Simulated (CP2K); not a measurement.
# Inner-shell spectrum of N-methylacetamide

Wanted: line positions and strengths at the O K edge of N-methylacetamide.

Program: CP2K 2026.2. Level of theory: linear-response TDDFT with core-valence separation, all-electron GAPW. Results are calculated unless marked as measured.

## 1. The structure

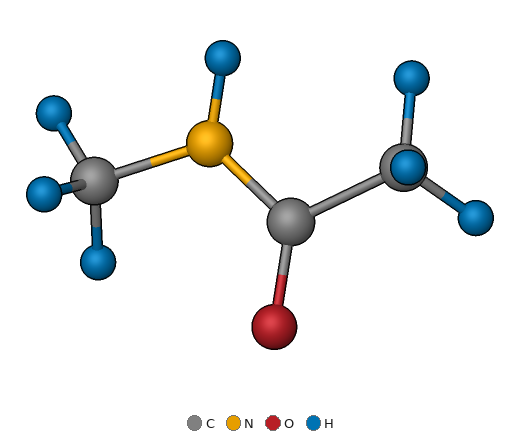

Start, viewed tilted; carbon grey, nitrogen orange, oxygen red, hydrogen blue.

Bond lengths: C1–N2 1.441 Å, N2–C3 1.376 Å, C3–C4 1.505 Å, C3–O5 1.226 Å, C1–H6 1.093 Å, C1–H7 1.093 Å, C1–H8 1.092 Å, N2–H9 1.011 Å, C4–H10 1.093 Å, C4–H11 1.094 Å, C4–H12 1.094 Å. Angles: C1–N2–C3 120.8°, C1–N2–H9 118.2°, C3–N2–H9 118.7°, N2–C1–H6 110.4°, N2–C1–H7 108.6°, N2–C1–H8 108.6°, H6–C1–H7 109.5°, H6–C1–H8 110.0°, H7–C1–H8 109.8°, N2–C3–C4 114.1°, N2–C3–O5 123.8°, C4–C3–O5 122.1°, C3–C4–H10 109.1°, C3–C4–H11 111.6°.

## 2. Relaxing the start structure

The start structure is a rough guess, built from the bonding pattern.

File run.inp:

```
&GLOBAL
  PROJECT mol
  RUN_TYPE GEO_OPT
  PRINT_LEVEL LOW
  PREFERRED_DIAG_LIBRARY SCALAPACK
&END GLOBAL
&MOTION
  &GEO_OPT
    OPTIMIZER BFGS
    MAX_ITER 60
    MAX_FORCE 6.0E-4
    MAX_DR 6.0E-3
    RMS_DR 3.0E-3
  &END GEO_OPT
&END MOTION
&FORCE_EVAL
  &DFT
    BASIS_SET_FILE_NAME BASIS_MOLOPT_UZH
    POTENTIAL_FILE_NAME POTENTIAL_UZH
    CHARGE 0
    &MGRID
      CUTOFF 320
      REL_CUTOFF 40
    &END MGRID
    &SCF
      EPS_SCF 1.0E-6
      MAX_SCF 60
    &END SCF
    &XC
      &XC_FUNCTIONAL PBE
      &END XC_FUNCTIONAL
    &END XC
  &END DFT
  &SUBSYS
    &CELL
      ABC 13 13 13
      PERIODIC XYZ
    &END CELL
    &TOPOLOGY
      &CENTER_COORDINATES
      &END CENTER_COORDINATES
    &END TOPOLOGY
    &COORD
      C     1.876500    0.111300    0.201200
      N     0.543400   -0.369000   -0.061400
      C    -0.533100    0.488400   -0.036700
      C    -1.863400   -0.189700   -0.227500
      O    -0.438600    1.698600    0.137800
      H     2.041600    1.069400   -0.298800
      H     1.996000    0.238300    1.280400
      H     2.591200   -0.629000   -0.165500
      H     0.373900   -1.364200   -0.001200
      H    -2.380500   -0.240300    0.734200
      H    -1.746300   -1.202000   -0.624200
      H    -2.460700    0.388100   -0.938300
    &END COORD
    &KIND C
      BASIS_SET TZV2P-MOLOPT-PBE-GTH-q4
      POTENTIAL GTH-PBE-q4
    &END KIND
    &KIND N
      BASIS_SET TZV2P-MOLOPT-PBE-GTH-q5
      POTENTIAL GTH-PBE-q5
    &END KIND
    &KIND O
      BASIS_SET TZV2P-MOLOPT-PBE-GTH-q6
      POTENTIAL GTH-PBE-q6
    &END KIND
    &KIND H
      BASIS_SET TZV2P-MOLOPT-PBE-GTH-q1
      POTENTIAL GTH-PBE-q1
    &END KIND
  &END SUBSYS
&END FORCE_EVAL
```

On the command line:

```bash
$ OMP_NUM_THREADS=2 cp2k.psmp -i run.inp -o run.out
```

Numbers of over 12 decimals in the logs are rounded to 6 here.

Output:

```text
 [... set-up and first SCF ...]
    16 DIIS/Diag.  0.15E-06    1.1     0.00000012       -47.2175990574 -1.40E-12
  *** SCF run converged in    16 steps ***
  Electronic density on regular grids:        -30.0000000091       -0.0000000091
  Core density on regular grids:               29.9999999982       -0.0000000018
  Total charge density on r-space grids:       -0.0000000109
  Total charge density g-space grids:          -0.0000000109
  Overlap energy of the core charge distribution:               2.2193e-06
[...]
Total charge density on r-space grids:        0.0000000554
  Total charge density g-space grids:           0.0000000554
  Overlap energy of the core charge distribution:               1.94269e-06
  Self energy of the core charge distribution:               -116.228451
  Core Hamiltonian energy:                                     35.265336
  Hartree energy:                                              47.534159
  Exchange-correlation energy:                                -13.791153
  Total energy:                                               -47.220107
 ENERGY| Total FORCE_EVAL ( QS ) energy [hartree]            -47.220107
```

The job ended after 5.1 min (2 threads of Arm Neoverse V2, shared host; peak memory 1.2 GiB; 8.4 min of CPU time).

The optimisation converged. Bond lengths (Å): C1–N2 1.455, N2–C3 1.372, C3–C4 1.519, C3–O5 1.236, C–H 1.096 to 1.101, N–H 1.013.

## 3. O K edge, PBEh(45%), aug-cc-pVDZ

One atom of each bonding pattern is excited: O5 (bonded to C).

File run.inp:

```
&GLOBAL
  PROJECT mol
  RUN_TYPE ENERGY
  PRINT_LEVEL LOW
  PREFERRED_DIAG_LIBRARY SCALAPACK
&END GLOBAL
&FORCE_EVAL
  &DFT
    BASIS_SET_FILE_NAME EMSL_BASIS_SETS
    POTENTIAL_FILE_NAME POTENTIAL
    AUTO_BASIS RI_XAS MEDIUM
    CHARGE 0
    &MGRID
      CUTOFF 300
      REL_CUTOFF 50
      NGRIDS 5
    &END MGRID
    &QS
      METHOD GAPW
    &END QS
    &POISSON
      PERIODIC NONE
      PSOLVER WAVELET
    &END POISSON
    &SCF
      SCF_GUESS ATOMIC
      EPS_SCF 1.0E-07
      MAX_SCF 60
    &END SCF
    &XC
      &XC_FUNCTIONAL
        &HYB_GGA_XC_PBEH
          _BETA 0.45
        &END HYB_GGA_XC_PBEH
      &END XC_FUNCTIONAL
      &HF
        FRACTION 0.45
        &MEMORY
          MAX_MEMORY 3600
        &END MEMORY
      &END HF
    &END XC
    &XAS_TDP
      &DONOR_STATES
        DEFINE_EXCITED BY_INDEX
        ATOM_LIST 5
        STATE_TYPES 1s
        N_SEARCH 5
        LOCALIZE
      &END DONOR_STATES
      TAMM_DANCOFF T
      N_EXCITED 30
      GRID O 150 200
      &KERNEL
        RI_REGION 3
        &XC_FUNCTIONAL
          &HYB_GGA_XC_PBEH
            _BETA 0.45
          &END HYB_GGA_XC_PBEH
        &END XC_FUNCTIONAL
        &EXACT_EXCHANGE
          FRACTION 0.45
        &END EXACT_EXCHANGE
      &END KERNEL
    &END XAS_TDP
    &LOCALIZE
    &END LOCALIZE
  &END DFT
  &SUBSYS
    &CELL
      ABC 14 14 14
      PERIODIC NONE
    &END CELL
    &TOPOLOGY
      &CENTER_COORDINATES
      &END CENTER_COORDINATES
    &END TOPOLOGY
    &COORD
      C     1.899389    0.053078    0.190531
      N     0.536249   -0.388949   -0.062597
      C    -0.523877    0.479541   -0.000900
      C    -1.896428   -0.142018   -0.196906
      O    -0.365353    1.687635    0.208398
      H     2.054539    1.028217   -0.286119
      H     2.101861    0.166738    1.266480
      H     2.600903   -0.675501   -0.231548
      H     0.354085   -1.378075   -0.184849
      H    -2.429274   -0.132887    0.763720
      H    -1.862438   -1.174357   -0.569115
      H    -2.469654    0.476578   -0.897095
    &END COORD
    &KIND C
      BASIS_SET aug-cc-pVDZ
      POTENTIAL ALL
    &END KIND
    &KIND N
      BASIS_SET aug-cc-pVDZ
      POTENTIAL ALL
    &END KIND
    &KIND O
      BASIS_SET aug-cc-pVDZ
      POTENTIAL ALL
    &END KIND
    &KIND H
      BASIS_SET aug-cc-pVDZ
      POTENTIAL ALL
    &END KIND
  &END SUBSYS
&END FORCE_EVAL
```

Output:

```text
[banner, memory and clock lines left out]
 [... set-up lines ...]
 [... banner ...]
 TOTAL NUMBERS AND MAXIMUM NUMBERS
  Total number of            - Atomic kinds:                                   4
                             - Atoms:                                         12
                             - Shell sets:                                    75
                             - Shells:                                        80
                             - Primitive Cartesian functions:                134
                             - Cartesian basis functions:                    188
                             - Spherical basis functions:                    178
  Maximum angular momentum of the orbital basis functions:                     2
 SCF PARAMETERS         Density guess:                                    ATOMIC
                        max_scf:                                              60
                        max_scf_history:                                       0
                        max_diis:                                              4
                        eps_scf:                                        1.00E-07
                        eps_scf_history:                                0.00E+00
                        eps_diis:                                       1.00E-01
                        eps_eigval:                                     1.00E-05
                        level_shift [a.u.]:                             0.000000
                        Mixing method:                           DIRECT_P_MIXING
                        No outer SCF
 Extrapolation method: initial_guess
 Number of electrons:                                                         40
 Number of occupied orbitals:                                                 20
 Number of molecular orbitals:                                                20
 Number of orbital functions:                                                178
 Number of independent orbital functions:                                    178
 SCF WAVEFUNCTION OPTIMIZATION
  Step     Update method      Time    Convergence         Total energy    Change
     1 P_Mix/Diag. 0.40E+00   12.1     0.51874817      -249.4905010101 -2.49E+02
     2 P_Mix/Diag. 0.40E+00    3.2     0.31996345      -248.8229183712  6.68E-01
     3 P_Mix/Diag. 0.40E+00    3.2     0.19555815      -248.5384290768  2.84E-01
     4 P_Mix/Diag. 0.40E+00    3.2     0.11958664      -248.4128308775  1.26E-01
     5 P_Mix/Diag. 0.40E+00    3.1     0.07307043      -248.3542677887  5.86E-02
     6 DIIS/Diag.  0.45E-02    3.0     0.05043739      -248.3253595604  2.89E-02
     7 DIIS/Diag.  0.15E-02    3.1     0.00018116      -248.2912702538  3.41E-02
     8 DIIS/Diag.  0.15E-02    3.2     0.00247366      -248.2912711607 -9.07E-07
     9 DIIS/Diag.  0.17E-02    3.0     0.00064474      -248.2912747204 -3.56E-06
    10 DIIS/Diag.  0.30E-03    3.0     0.00015887      -248.2912758598 -1.14E-06
    11 DIIS/Diag.  0.89E-04    3.1     0.00004525      -248.2912759251 -6.54E-08
    12 DIIS/Diag.  0.27E-04    3.2     0.00001133      -248.2912759305 -5.33E-09
    13 DIIS/Diag.  0.92E-05    3.2     0.00000520      -248.2912759310 -5.32E-10
    14 DIIS/Diag.  0.60E-05    3.2     0.00000372      -248.2912759311 -8.61E-11
    15 DIIS/Diag.  0.42E-05    3.2     0.00000147      -248.2912759311 -1.20E-11
    16 DIIS/Diag.  0.55E-06    3.2     0.00000024      -248.2912759311 -6.91E-12
    17 DIIS/Diag.  0.33E-06    3.2     0.00000012      -248.2912759311 -1.42E-13
    18 DIIS/Diag.  0.43E-07    3.0     8.3427E-09      -248.2912759311  2.84E-14
  *** SCF run converged in    18 steps ***
  Electronic density on regular grids:        -30.6445527202        9.3554472798
  Core density on regular grids:               40.0000000000       -0.0000000000
  Hard and soft densities (Lebedev):         -197.8021508054     -188.4467031731
  Total Rho_soft + Rho1_hard - Rho1_soft      -40.0000003525
  Total charge density (r-space):              -0.0000003525
  Total Rho_soft + Rho0_soft (g-space):        -0.0000004211
  Overlap energy of the core charge distribution:               5.75067e-06
  Self energy of the core charge distribution:               -217.921255
  Core Hamiltonian energy:                                    -32.391615
  Hartree energy:                                              77.062935
  Exchange-correlation energy:                                 -8.381654
  Hartree-Fock Exchange energy:                               -14.782702
  GAPW| Exc from hard and soft atomic rho1:                   -10.950627
  GAPW| local Eh = 1 center integrals:                        -40.926364
  Total energy:                                              -248.291276
  !===========================================================================!
  !                              XAS TDP                                      !
  !    Starting TDDFPT driven X-rays absorption spectroscopy calculations     !
  !===========================================================================!
  # Create and initialize the XAS_TDP environment
 LOCALIZE| The spread relative to a set of orbitals is computed
 LOCALIZE| Orbitals to be localized: Those with index between          1 and        5
 LOCALIZE| Spread defined by the Berry phase operator
 LOCALIZE| Optimal unitary transformation generated by Jacobi algorithm
  XAS_TDP| Reference calculation: Restricted Closed-Shell Kohn-Sham
  XAS_TDP| Tamm-Dancoff Approximation (TDA): On
  XAS_TDP| Transition Dipole Representation: VELOCITY
  XAS_TDP| EPS_PGF_XAS: 1.0E-05 (= EPS_PGF_ORB)
  XAS_TDP| EPS_FILTER: 1.0E-10
  XAS_TDP| Radial Grid(s) Info: Kind,  na,  nr
                                   O, 150, 200
  XAS_TDP| RI Region's Radius:  3.00 Ang
  XAS_TDP| XC Kernel Functional(s) used for the kernel:
 [... set-up lines ...]
  XAS_TDP| Exact Exchange Kernel: Yes
  EXACT_EXCHANGE| Scale: 0.450
  EXACT_EXCHANGE| Potential : Coulomb
  EXACT_EXCHANGE| EPS_SCREENING: 1.0E-08
  XAS_TDP| Overlap matrix occupation:  1.00
  # Localizing core orbitals for better identification
    Spread Functional     sum_in -w_i ln(|z_in|^2)    sum_in w_i(1-|z_in|^2)
                          sum_in w_i(1-|z_in|^2)/n
    Initial Spread (Berry) :                 0.4197064582        0.4193592247
                                             0.0838718449
    Localization by iterative Jacobi rotation
    Localization  for spin   1 converged in      2 iterations
    Spread Functional     sum_in -w_i ln(|z_in|^2)    sum_in w_i(1-|z_in|^2)
                          sum_in w_i(1-|z_in|^2)/n
    Total Spread (Berry) :                   0.4196587304        0.4193115852
                                             0.0838623170
  # Diagonalize localized MOs wrt the KS matrix in the subspace of each excited
    atom for better donor state identification.
  # Assign the relevant subset of the    5  lowest energy MOs to excited atoms
                    Associated    Associated        Distance to   MO spread (Ang^2)
  Spin  MO index    atom index     atom kind    MO center (Ang)   -w_i ln(|z_ij|^2)
     1         1             5             O          1.268E-04           1.498E-02
  # Integrating the xc kernel on the atomic grids ...
      Excited atom, natoms in RI_REGION:
                 5                    8
  # Computing the RI 3-center Coulomb integrals ...
  # Computing the RI 3-center Exchange integrals for batch    1(/   1) of 1 atoms of kind: O
  # Start of calculations for donor state of type 1s for atom   5 of kind O
    The following localized MO(s) have been associated with the donor state(s)
    based on the overlap with the components of a minimal STO basis:
                                             Spin   MO index     overlap(sum)
                                                1          1          0.99572
    The next best overlap for spin 1 is 0.00000 for MO with index    1
    Mulliken population analysis retricted to the associated MO(s) yields:
                                                  Spin  MO index     charge
                                                     1         1      0.996
    Calculations done:
    First singlet XAS excitation energy (eV):                527.527004
  !===========================================================================!
  !     End of TDDFPT driven X-rays absorption spectroscopy calculations      !
  !===========================================================================!
 ENERGY| Total FORCE_EVAL ( QS ) energy [hartree]           -248.291276
```

It took 72 s on 2 threads; peak memory 2 GiB; 2 min of CPU time.

178 basis functions. The leading line of an atom is its first one with 35 % of the strongest within 2.5 eV of its lowest line over the strength cut. The first lines with a strength over 0.0015, states within 0.01 eV together:

```
            atom  energy (eV)  states  strength, one atom
O5 (bonded to C)       527.53       1              0.0364
                       533.30       1              0.0018
                       533.73       1              0.0032
                       534.31       1              0.0074
                       534.69       1              0.0037
                       534.97       1              0.0054
                       535.88       1              0.0028
```

On this uncorrected scale the thresholds (GW2X ionisation energy less its shift, from the run below) lie at O5 531.9 eV; lines above them are discretised continuum.

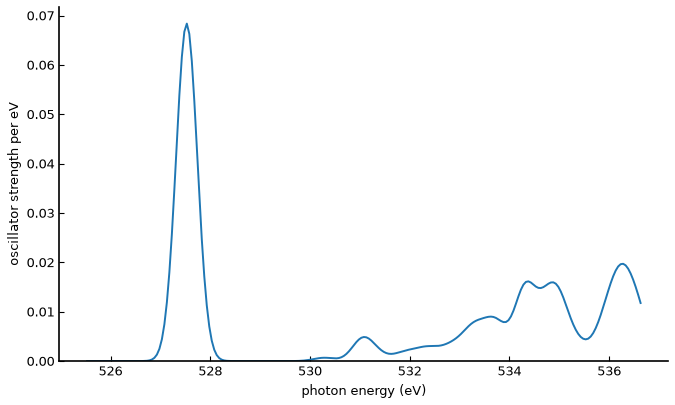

The O K spectrum of all atoms, Gaussian full width 0.5 eV.

## 4. GW2X correction, O K edge

Changed: GW2X switched on. The orbitals of the earlier run with this functional and basis are copied in, so most of the SCF is skipped.

Edit run.inp of step 3 so:

```diff
@@ -25,3 +25,3 @@
     &SCF
-      SCF_GUESS ATOMIC
+      SCF_GUESS RESTART
       EPS_SCF 1.0E-07
@@ -64,2 +64,4 @@
       &END KERNEL
+      &GW2X
+      &END GW2X
     &END XAS_TDP
```

Output:

```text
 [... SCF ...]
 Total energy:                                              -248.291276
 [...]
  # Start of calculations for donor state of type 1s for atom   5 of kind O
    The following localized MO(s) have been associated with the donor state(s)
    based on the overlap with the components of a minimal STO basis:
                                             Spin   MO index     overlap(sum)
                                                1          1          0.99572
    The next best overlap for spin 1 is 0.00000 for MO with index    1
    Mulliken population analysis retricted to the associated MO(s) yields:
                                                  Spin  MO index     charge
                                                     1         1      0.996
    - GW2X correction for donor MO with spin  1 and MO index    1:
                             iteration                convergence (eV)
                                     1                       16.408743
                                     2                        5.241394
                                     3                        0.172407
                                     4                        0.000148
      Final GW2X shift for this donor MO (eV):   4.695878
    Calculations done:
    First singlet XAS excitation energy (eV):                532.222882
    Ionization potentials for XPS (GW2X):                    536.594256
  !===========================================================================!
  !     End of TDDFPT driven X-rays absorption spectroscopy calculations      !
  !===========================================================================!
 ENERGY| Total FORCE_EVAL ( QS ) energy [hartree]           -247.026742
```

Wall time 20 s (2 threads); peak memory 2 GiB; 34 s of CPU time.

The closing ENERGY line (-247.027 Ha) differs from the SCF total energy (-248.291 Ha); it is printed after the GW2X step and isn't used here.

Against PBEh(45%) in aug-cc-pVDZ, the leading line moves by +4.69 eV, to 532.22 eV.

```
atom  GW2X shift (eV)  core ionisation energy (eV)  leading line (eV)  term value (eV)
  O5             4.70                       536.59             532.22             4.37
```

(Part 1 of 2 ends here.)

[Banner, clock and machine lines of the logs are left out without a mark of their own.]

[Logs are printed without paths, hosts, clocks, repeated set-up lines and the standing remarks that a program may print on its own settings, such as how far it seeks lower states.]

[Hosts, paths, dates, database ids (printed as entryN), source tags and the programs' standing remarks are cut or masked in the printed files.]
